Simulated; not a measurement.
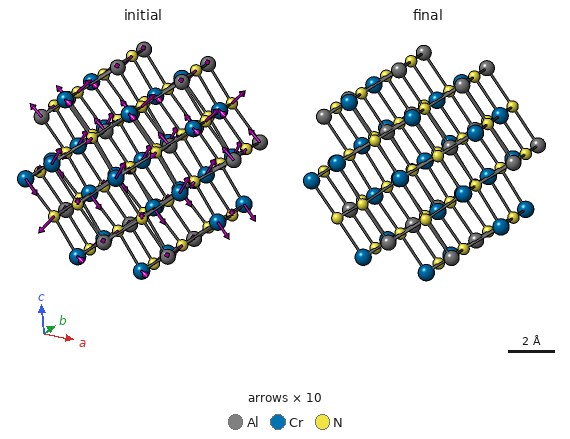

The structure of solid Al2Cr3N5 (a generated structure, set up in P1) (coarse preliminary run) before (left) and after (right) a relaxation, at one scale. The purple arrows give the displacements (the part carried along by the change of the cell is left out), magnified 10 times.

A ball-and-stick model of the atoms within 5.8 Å of the atom that moves most (axes of the cell of the calculation), seen slightly off an axis.

Level of theory: DFT PBE, scalar-relativistic, plane waves, PAW. Set-up: plane-wave cutoff 420 eV; k-point mesh 8 × 8 × 8; occupations gaussian; smearing width 0.2 eV; collinear spin; cell and atoms relaxed; force threshold 0.025 eV/Å; at most 60 steps.

Q: What changed between the two?

A: The run was cut off at its time limit before the relaxation converged, so the last structure is only a point on the way. The energy falls by 62.8 meV per atom in 2 geometry steps. Largest force component: 1.6 eV/Å at the start, 0.21 eV/Å at the end. Pressure: 0.58 GPa at the start and −0.28 GPa at the end. The largest moves relative to the cell, 0.11 Å, are those of Cr and N atoms. Largest moves by element: Cr 0.11 Å, N 0.11 Å, Al 0.09 Å. The drawn cell changes as follows: a 2.954 → 2.935 Å (−0.6 %), b 4.118 → 4.181 Å (+1.5 %), c 7.690 → 7.633 Å (−0.7 %), α 104.5° → 105.8°, β 100.2° → 100.9°, γ 87.6° → 90.0°; the volume changes by −0.8 %. Near-neighbour distances that change, for instance: Cr–N 2.217 → 2.052 Å, Cr–N 1.940 → 2.094 Å, Cr–N 2.171 → 2.028 Å, Al–N 2.161 → 2.050 Å. Bond angles that change, for instance: N–Cr–N 82.3° → 90.2°, N–Al–N 97.1° → 89.7°, Al–N–Cr 83.6° → 89.8°. The space group stays P1 (No. 1). The run took 9.2 min on 4 threads of Intel(R) Xeon(R) Processor @ 2.50GHz (Skylake/Cascade Lake), with other jobs on the host, peak memory 1.9 GiB.
